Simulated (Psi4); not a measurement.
# wB97M-V/cc-pVTZ run of H2Mg (MgH2)

What is the vertical ionisation energy of H2Mg (MgH2) at wB97M-V/cc-pVTZ? Input form: a Python script.

The results are computed with Psi4 1.11.

## Step 1: The structure to begin with

H2Mg: 3 atoms, total charge 0, spin state singlet. As SMILES, `[H][Mg][H]`. The shape comes from GFN2-xTB, which is rough for such elements, and wasn't checked as a minimum.

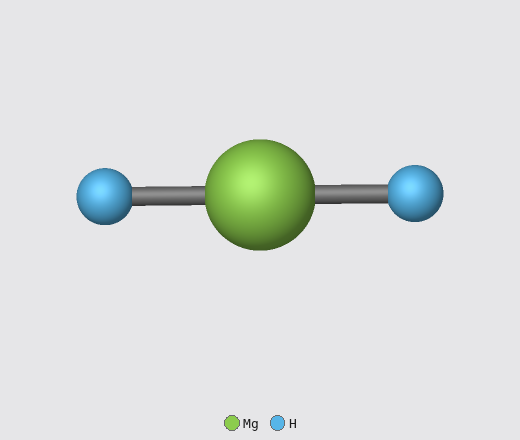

Viewed from a chosen angle; magnesium green, hydrogen blue.

## Step 2: A single-point energy at wB97M-V/cc-pVTZ

File run.py:

```python
import psi4

psi4.set_memory('1600 MB')
psi4.set_num_threads(1)
psi4.set_output_file('output.dat', False)

m = psi4.geometry("""
0 1
Mg     0.00160627     0.00090707     0.00181414
H     -0.03350484    -0.04100706     3.08161419
H      0.03189858     0.04009999    -3.08342832
units bohr
symmetry c1
""")

options = {'basis': 'cc-pVTZ', 'puream': True, 'e_convergence': 1e-09, 'd_convergence': 1e-08, 'scf_type': 'pk', 'dft_radial_points': 99, 'dft_spherical_points': 590}
psi4.set_options(options)

e, wfn = psi4.energy('wb97m-v', return_wfn=True)
print(f'total energy {e:.8f} hartree = {e * 27.211386:.5f} eV')
for k, v in sorted(psi4.core.scalar_variables().items()):
    print(f'{k:45s} {v:18.10f}')
```

Started as:

```bash
$ python run.py
```

output.dat:

```text
Psi4 1.11 release

   => Loading Basis Set <=

    Name: CC-PVTZ
    Role: ORBITAL
    Keyword: BASIS

         ---------------------------------------------------------
                                   SCF
                              RKS Reference
                        1 Threads,   1525 MiB Core
         ---------------------------------------------------------

  ==> Geometry <==

    Molecular point group: c1
    Full point group: Cs

    Geometry (in Bohr), charge = 0, multiplicity = 1:

[... 144 lines left out ...]
   @RKS iter SAD:  -200.72453192839433   -2.00725e+02   0.00000e+00
[... 2 lines left out ...]
   @RKS iter   3:  -201.21767511655153   -2.77873e-04   5.00572e-05 DIIS
[... 2 lines left out ...]
   @RKS iter   6:  -201.21768854430201   -1.91636e-08   1.41694e-07 DIIS
[... 2 lines left out ...]
  Energy and wave function converged.
[... 34 lines left out ...]
    Nuclear Repulsion Energy =              7.9469070774462036
[... 2 lines left out ...]
    DFT Exchange-Correlation Energy =     -12.8692898607070845
[... 2 lines left out ...]
    Total Energy =                       -201.2176885444497145
[... 1 line left out ...]
Computation Completed

Properties will be evaluated at   0.000000,   0.000000,   0.000000 [a0]

Properties computed using the SCF density matrix

 Multipole Moments:

 ------------------------------------------------------------------------------------
     Multipole            Electronic (a.u.)      Nuclear  (a.u.)        Total (a.u.)
 ------------------------------------------------------------------------------------

 L = 1.  Multiply by 2.5417464519 to convert [e a0] to [Debye]
 Dipole X            :         -0.0052579            0.0025309           -0.0027270
 Dipole Y            :          0.0050499           -0.0024891            0.0025609
 Dipole Z            :          0.0000000           -0.0000000            0.0000000
 Magnitude           :                                                    0.0037409

 ------------------------------------------------------------------------------------

	total time  =         20 seconds =       0.33 minutes
```

Standard output:

```text
total energy -201.21768854 hartree = -5475.41219 eV
CURRENT ENERGY                                   -201.2176885444
CURRENT REFERENCE ENERGY                         -201.2176885444
DD SOLVATION ENERGY                                 0.0000000000
DFT FUNCTIONAL TOTAL ENERGY                      -201.2176885444
DFT TOTAL ENERGY                                 -201.2176885444
DFT VV10 ENERGY                                     0.0606769572
DFT XC ENERGY                                     -12.8692898607
GRID ELECTRONS ALPHA                                6.9999999951
GRID ELECTRONS BETA                                 6.9999999951
GRID ELECTRONS TOTAL                               13.9999999903
NUCLEAR REPULSION ENERGY                            7.9469070774
ONE-ELECTRON ENERGY                              -296.3663747493
PCM POLARIZATION ENERGY                             0.0000000000
PE ENERGY                                           0.0000000000
SCF ITERATION ENERGY                             -201.2176885444
SCF ITERATIONS                                      8.0000000000
SCF TOTAL ENERGY                                 -201.2176885444
TWO-ELECTRON ENERGY                               100.0103920310
XC GRID RADIAL POINTS                              99.0000000000
XC GRID SPHERICAL POINTS                          590.0000000000
XC GRID TOTAL POINTS                           168322.0000000000
```

It took 21 s on 1 thread of Intel Xeon 6975P-C (Granite Rapids), shared host; peak memory 1.3 GiB.

## Step 3: The doublet cation at the same level

File h2mg.xyz:

```xyz
3
H2Mg
Mg     0.000850     0.000480     0.000960
H     -0.017730    -0.021700     1.630720
H      0.016880     0.021220    -1.631680
```

File job.py:

```python
import psi4

psi4.set_memory(1600000000)
psi4.set_num_threads(1)
psi4.core.set_output_file('h2mg.out', False)

with open('h2mg.xyz') as f:
    atoms = ''.join(f.readlines()[2:])
m = psi4.geometry('1 2\n' + atoms + 'symmetry c1\nno_reorient\nno_com')

psi4.set_options({
    'basis': 'cc-pVTZ',
    'reference': 'uks',
    'puream': True,
    'e_convergence': 1e-09,
    'd_convergence': 1e-08,
    'scf_type': 'pk',
    'dft_radial_points': 99,
    'dft_spherical_points': 590,
    'maxiter': 200,
})

result = psi4.energy("wb97m-v", molecule=m)
print(f'wb97m-v energy: {result:.10f} Eh')
```

Started as:

```bash
$ python job.py
```

h2mg.out:

```text
=> Loading Basis Set <=

    Name: CC-PVTZ
    Role: ORBITAL
    Keyword: BASIS

         ---------------------------------------------------------
                                   SCF
                              UKS Reference
                        1 Threads,   1525 MiB Core
         ---------------------------------------------------------

  ==> Geometry <==

    Molecular point group: c1
    Full point group: C1

    Geometry (in Angstrom), charge = 1, multiplicity = 2:

[... 89 lines left out ...]
    Weights Tolerance      =       1.00E-15
[... 56 lines left out ...]
   @UKS iter   2:  -200.85163379144151   -1.06132e-02   4.17793e-04 ADIIS/DIIS
[... 3 lines left out ...]
   @UKS iter   6:  -200.85322097539662   -4.30429e-07   9.84368e-07 DIIS
[... 3 lines left out ...]
   @UKS iter  10:  -200.85322098204497   -2.17682e-10   1.92740e-08 DIIS
[... 11 lines left out ...]
   @S^2 Expected:                7.500000000E-01
[... 35 lines left out ...]
    Final Occupation by Irrep:
[... 12 lines left out ...]
    Two-Electron Energy =                  96.0540923785349321
[... 3 lines left out ...]
    Total Energy =                       -200.8532209820536991
[... 1 line left out ...]
  UHF NO Occupations:
  HONO-2 :    5  A 1.9999994
  HONO-1 :    6  A 1.9845404
  HONO-0 :    7  A 1.0000000
  LUNO+0 :    8  A 0.0154596
  LUNO+1 :    9  A 0.0000006
  LUNO+2 :   10  A 0.0000002
  LUNO+3 :   11  A 0.0000002

Computation Completed

Properties will be evaluated at   0.000000,   0.000000,   0.000000 [a0]

Properties computed using the SCF density matrix

 Multipole Moments:

 ------------------------------------------------------------------------------------
     Multipole            Electronic (a.u.)      Nuclear  (a.u.)        Total (a.u.)
 ------------------------------------------------------------------------------------

 L = 1.  Multiply by 2.5417464519 to convert [e a0] to [Debye]
 Dipole X            :         -0.0151051            0.0176689            0.0025639
 Dipole Y            :         -0.0084688            0.0099778            0.0015090
 Dipole Z            :         -0.0256922            0.0199555           -0.0057367
 Magnitude           :                                                    0.0064622

 ------------------------------------------------------------------------------------

	total time  =         26 seconds =       0.43 minutes
```

The script printed:

```text
wb97m-v energy: -200.8532209821 Eh
```

Run time: 29 s. Hardware: 1 thread of Intel Xeon 6975P-C (Granite Rapids), shared host; peak memory 1.3 GiB.

## Step 4: Outcome

At wB97M-V/cc-pVTZ:

```
                                          quantity          value
                        singlet H2Mg: total energy  -201.21769 Eh
                       singlet H2Mg: dipole moment         0.01 D
                         singlet H2Mg: HOMO energy       -9.43 eV
                         singlet H2Mg: LUMO energy        0.41 eV
                       singlet H2Mg: HOMO–LUMO gap        9.84 eV
                      doublet cation: total energy  -200.85322 Eh
doublet cation: HOMO energy (highest over α and β)      -16.92 eV
 doublet cation: LUMO energy (lowest over α and β)      -10.42 eV
                              doublet cation: ⟨S²⟩          0.781
vertical ionisation energy (to the doublet cation)       9.918 eV
```

What this shows: Removing an electron at fixed nuclei costs 9.92 eV (229 kcal/mol). The negative HOMO energy of the first species, 9.43 eV, lies 0.48 eV below that difference.
